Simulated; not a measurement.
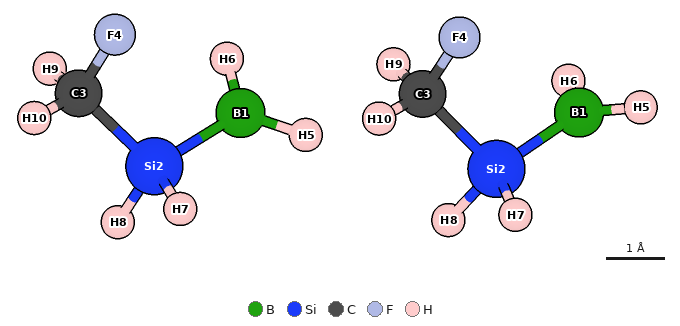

Two geometries of CH6BFSi, drawn at one scale. One is the start of a relaxation, the other its converged end. A ball-and-stick model, seen at a tilt.

Level of theory: RKS BHLYP/def2-SVP. Settings: no spin polarisation; force threshold 0.015 eV/Å; at most 40 steps.

### Which one is relaxed?

The left one is the relaxed one. The run was meant to prepare an end point of a later path (torsion) calculation, from a guessed geometry; whether the relaxed structure still is that end point isn't judged here. The energy falls by 12.8 kJ/mol in 16 accepted moves (19 points after the start). The largest force component goes from 1.5 to 0.01 eV/Å. The line search rejected the trial steps at points 8, 11, 18 of the run, counted from 0. The largest move after the best rigid fit is that of H5, 0.63 Å. Largest moves by element: H 0.63 Å, Si 0.12 Å, F 0.11 Å, C 0.07 Å, B 0.03 Å. Some distances before and after: B1–Si2 1.956 → 2.016 Å, Si2–C3 1.936 → 1.901 Å, B1–H5 1.170 → 1.198 Å, Si2–H8 1.476 → 1.491 Å. Bond angles that change, for instance: B1–Si2–H8 117.6° → 108.3°, C3–Si2–H8 102.3° → 108.1°, B1–Si2–H7 118.5° → 113.5°. Among other motions, groups turn about B1–Si2 by about 35°. Cost: 58 s on 1 thread of Intel(R) Xeon(R) Platinum 8488C (Sapphire Rapids), with other jobs on the host, peak memory 0.19 GiB.
